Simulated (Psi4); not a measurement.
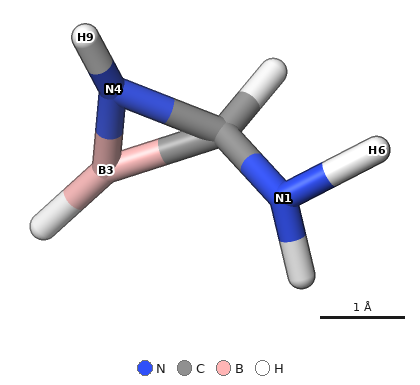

*The structure as given in the input (stick view, seen at a tilt; atoms are numbered from 1 in the order of the input).*

Bond lengths as drawn: B–C 1.56 Å, B–H 1.18 Å, B–N 1.34 Å, C–H 1.09 Å, C–N 1.43 to 1.47 Å and H–N 1.00 to 1.31 Å.

# Single-point calculation, with input and output: CH₅BN₂

CH₅BN₂, SMILES NC1BN1, computed with B3LYP/def2-SVP, RKS, dispersion D3(BJ) (Psi4 1.11).

The input (calc.inp)
```
memory 1600 MB

molecule m {
  0 1
  N
  C 1 R2
  B 2 R3 1 A3
  N 3 R4 2 A4 1 D4
  H 1 R5 2 A5 4 D5
  H 1 R6 5 A6 2 D6
  H 2 R7 1 A7 5 D7
  H 3 R8 4 A8 2 D8
  H 4 R9 3 A9 8 D9

  R2 = 1.431465
  R3 = 1.560899
  A3 = 121.14361
  R4 = 1.341366
  A4 = 60.15119
  D4 = 102.25478
  R5 = 1.009819
  A5 = 112.44766
  D5 = 121.88666
  R6 = 1.3133
  A6 = 108.53043
  D6 = -125.36534
  R7 = 1.091739
  A7 = 115.08833
  D7 = -100.3457
  R8 = 1.184465
  A8 = 144.91064
  D8 = 176.40044
  R9 = 1.003753
  A9 = 156.37523
  D9 = 11.59516
  symmetry c1
}


energy("b3lyp-d3(bj)/def2-SVP")
```

Machine: 1 thread of Intel Xeon @ 2.50GHz (Skylake/Cascade Lake), 96 GiB of memory available, shared host.

Command:
```bash
psi4 -i calc.inp -o calc.out -n 1
```

Log
```
Psi4 1.11 release

   => Loading Basis Set <=

    Name: DEF2-SVP
    Role: ORBITAL
    Keyword: BASIS

   => B3LYP-D3(BJ): Empirical Dispersion <=

        s6 =       1.000000
        s8 =       1.988900
        a1 =       0.398100
        a2 =       4.421100

         ---------------------------------------------------------
                                   SCF
                              RKS Reference
                        1 Threads,   1525 MiB Core
         ---------------------------------------------------------

  ==> Geometry <==

    Molecular point group: c1
    Full point group: C1

    Geometry (in Angstrom), charge = 0, multiplicity = 1:

       Center              X                  Y                   Z               Mass
    ------------   -----------------  -----------------  -----------------  -----------------
         N           -0.294856781525     0.441465038806    -1.376264474104    14.003074004430
         C           -0.294856781525     0.441465038806     0.055200525896    12.000000000000
         B           -0.294856781525    -0.894467337766     0.862473945144    11.009305360000
         N            0.842055530548    -0.195355587647     0.728548960704    14.003074004430
         H           -1.112255458560    -0.008996124212    -1.761853058161     1.007825032230
         H           -0.206095392421     1.649810946260    -1.882997612694     1.007825032230
         H           -0.608802171240     1.379038110169     0.518114202787     1.007825032230
         H           -0.776738217956    -1.888536549632     1.289760756864     1.007825032230
         H            1.832693536159    -0.036290264695     0.757783356249     1.007825032230

  Running in c1 symmetry.

  Rotational constants: A =      0.68330  B =      0.22385  C =      0.19652 [cm^-1]
  Rotational constants: A =  20484.80049  B =   6710.98848  C =   5891.55850 [MHz]
  Nuclear repulsion =  108.231887127940553

  Charge       = 0
  Multiplicity = 1
  Electrons    = 30
  Nalpha       = 15
  Nbeta        = 15

  ==> Algorithm <==

  SCF Algorithm Type is DF.
  DIIS enabled.
  MOM disabled.
  Fractional occupation disabled.
  Guess Type is SAD.
  Energy threshold   = 1.00e-06
  Density threshold  = 1.00e-06
  Integral threshold = 1.00e-12

  ==> Primary Basis <==

  Basis Set: DEF2-SVP
    Blend: DEF2-SVP
    Number of shells: 39
    Number of basis functions: 81
    Number of Cartesian functions: 85
    Spherical Harmonics?: true
    Max angular momentum: 2

  ==> DFT Potential <==

   => LibXC <=

    Version 7.1.2

   => Composite Functional: B3LYP-D3BJ2B <=

    B3LYP-d3bj2b Hyb-GGA Exchange-Correlation Functional

    Deriv               =              1
    GGA                 =           TRUE
    Meta                =          FALSE

    Exchange Hybrid     =           TRUE
    MP2 Hybrid          =          FALSE

   => Exchange Functionals <=

    0.0800   Slater exchange
    0.7200         Becke 88

   => Exact (HF) Exchange <=

    0.2000               HF

   => Correlation Functionals <=

    0.1900   Vosko, Wilk & Nusair (VWN5_RPA)
    0.8100   Lee, Yang & Parr

   => LibXC Density Thresholds  <==

    XC_HYB_GGA_XC_B3LYP:  1.00E-15

   => Molecular Quadrature <=

    Radial Scheme          =       TREUTLER
    Pruning Scheme         =           NONE
    Nuclear Scheme         =       TREUTLER

    Blocking Scheme        =         OCTREE
    BS radius alpha        =              1
    Pruning alpha          =              1
    Radial Points          =             75
    Spherical Points       =            302
    Total Points           =         194316
    Total Blocks           =           1487
    Max Points             =            256
    Max Functions          =             81
    Weights Tolerance      =       1.00E-15

   => Loading Basis Set <=

    Name: (DEF2-SVP AUX)
    Role: JKFIT
    Keyword: DF_BASIS_SCF

  ==> Integral Setup <==

  DFHelper Memory: AOs need 0.022 GiB; user supplied 0.728 GiB.
  SCF_SUBTYPE=INCORE selected. In-core MEM_DF algorithm will be used.
  Using in-core AOs.

  ==> MemDFJK: Density-Fitted J/K Matrices <==

    J tasked:                   Yes
    K tasked:                   Yes
    wK tasked:                   No
    Memory [MiB]:               745
    Algorithm:                 Core
    Schwarz Cutoff:           1E-12
    Mask sparsity (%):       0.5182
    Fitting Condition:        1E-10

   => Auxiliary Basis Set <=

  Basis Set: (DEF2-SVP AUX)
    Blend: DEF2-UNIVERSAL-JKFIT
    Number of shells: 130
    Number of basis functions: 394
    Number of Cartesian functions: 464
    Spherical Harmonics?: true
    Max angular momentum: 4

  Cached 100.0% of DFT collocation blocks in 0.390 [GiB].

  Minimum eigenvalue in the overlap matrix is 4.0527359442E-03.
  Reciprocal condition number of the overlap matrix is 7.1159819598E-04.
    Using symmetric orthogonalization.

  ==> Pre-Iterations <==

  SCF Guess: Superposition of Atomic Densities via on-the-fly atomic UHF (no occupation information).

   -------------------------
    Irrep   Nso     Nmo
   -------------------------
     A         81      81
   -------------------------
    Total      81      81
   -------------------------

  ==> Iterations <==

                           Total Energy        Delta E     RMS |[F,P]|

   @DF-RKS iter SAD:  -174.81479265045908   -1.74815e+02   0.00000e+00
   @DF-RKS iter   1:  -174.87854833109441   -6.37557e-02   1.09229e-02 DIIS/ADIIS
   @DF-RKS iter   2:  -174.25734128471237    6.21207e-01   1.72084e-02 DIIS/ADIIS
   @DF-RKS iter   3:  -175.26673056372931   -1.00939e+00   1.73693e-03 DIIS/ADIIS
   @DF-RKS iter   4:  -175.27321292165078   -6.48236e-03   1.24982e-03 DIIS/ADIIS
   @DF-RKS iter   5:  -175.27778756728489   -4.57465e-03   3.53948e-04 DIIS/ADIIS
   @DF-RKS iter   6:  -175.27816216280235   -3.74596e-04   5.52765e-05 DIIS
   @DF-RKS iter   7:  -175.27817220752041   -1.00447e-05   1.55509e-05 DIIS
   @DF-RKS iter   8:  -175.27817282752457   -6.20004e-07   5.19588e-06 DIIS
   @DF-RKS iter   9:  -175.27817291525633   -8.77318e-08   8.20478e-07 DIIS
  Energy and wave function converged.

  ==> Post-Iterations <==

   Electrons on quadrature grid:
      Ntotal   =   30.0000029097 ; deviation = 2.910e-06

    Orbital Energies [Eh]
    ---------------------

    Doubly Occupied:

       1A    -14.326275     2A    -14.320240     3A    -10.220895
       4A     -6.756651     5A     -0.921166     6A     -0.819957
       7A     -0.627607     8A     -0.542336     9A     -0.461060
      10A     -0.437595    11A     -0.428192    12A     -0.362001
      13A     -0.288241    14A     -0.270365    15A     -0.231456

    Virtual:

      16A      0.000805    17A      0.029469    18A      0.074951
      19A      0.089561    20A      0.112451    21A      0.150710
      22A      0.160789    23A      0.209949    24A      0.227755
      25A      0.259286    26A      0.315392    27A      0.359937
      28A      0.412729    29A      0.443035    30A      0.485257
      31A      0.493227    32A      0.520844    33A      0.604080
      34A      0.617429    35A      0.642058    36A      0.684399
      37A      0.723179    38A      0.752412    39A      0.815645
      40A      0.829747    41A      0.874770    42A      0.927907
      43A      0.956457    44A      0.997412    45A      1.044822
      46A      1.082431    47A      1.163645    48A      1.216092
      49A      1.281941    50A      1.336812    51A      1.366480
      52A      1.497776    53A      1.543342    54A      1.614274
      55A      1.630496    56A      1.635749    57A      1.710121
      58A      1.734721    59A      1.756380    60A      1.812206
      61A      1.877596    62A      1.894229    63A      1.968554
      64A      2.037781    65A      2.098525    66A      2.152937
      67A      2.217252    68A      2.286379    69A      2.330205
      70A      2.445308    71A      2.500865    72A      2.682651
      73A      2.733210    74A      2.772034    75A      2.812118
      76A      2.880399    77A      2.932836    78A      3.111905
      79A      3.160493    80A      3.304557    81A      3.589954

    Final Occupation by Irrep:
              A
    DOCC [    15 ]
    NA   [    15 ]
    NB   [    15 ]

  @DF-RKS Final Energy:  -175.27817291525633

   => Energetics <=

    Nuclear Repulsion Energy =            108.2318871279405528
    One-Electron Energy =                -450.3683547401446958
    Two-Electron Energy =                 187.1830410084643859
    DFT Exchange-Correlation Energy =     -20.3160178059745107
    Empirical Dispersion Energy =          -0.0087285055420912
    VV10 Nonlocal Energy =                  0.0000000000000000
    Total Energy =                       -175.2781729152563344

Computation Completed

Properties will be evaluated at   0.000000,   0.000000,   0.000000 [a0]

Properties computed using the SCF density matrix

 Multipole Moments:

 ------------------------------------------------------------------------------------
     Multipole            Electronic (a.u.)      Nuclear  (a.u.)        Total (a.u.)
 ------------------------------------------------------------------------------------

 L = 1.  Multiply by 2.5417464519 to convert [e a0] to [Debye]
 Dipole X            :          0.6147661           -0.5371189            0.0776472
 Dipole Y            :         -1.4692270            1.8788523            0.4096253
 Dipole Z            :          1.7845809           -1.8323315           -0.0477506
 Magnitude           :                                                    0.4196452

 ------------------------------------------------------------------------------------

	total time  =          8 seconds =       0.13 minutes

    Psi4 run time: 0:00:08.01
```

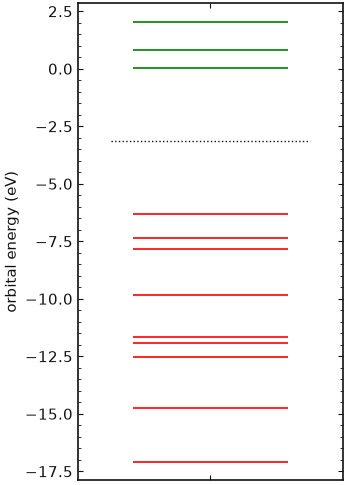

*Orbital energies near the frontier; the dotted line parts filled from empty levels, and levels within 0.02 eV of each other stand side by side.*

Highest filled −6.30 eV, lowest empty 0.02 eV, 6.32 eV apart.

Results in brief

```csv
quantity,value
outcome,converged
total energy,−175.278173 hartree
dispersion energy,−0.008729 hartree
basis functions,81
HOMO,−6.30 eV
LUMO,0.02 eV
dipole moment,1.07 D
wall time,9.6 s
peak memory,0.64 GiB
```
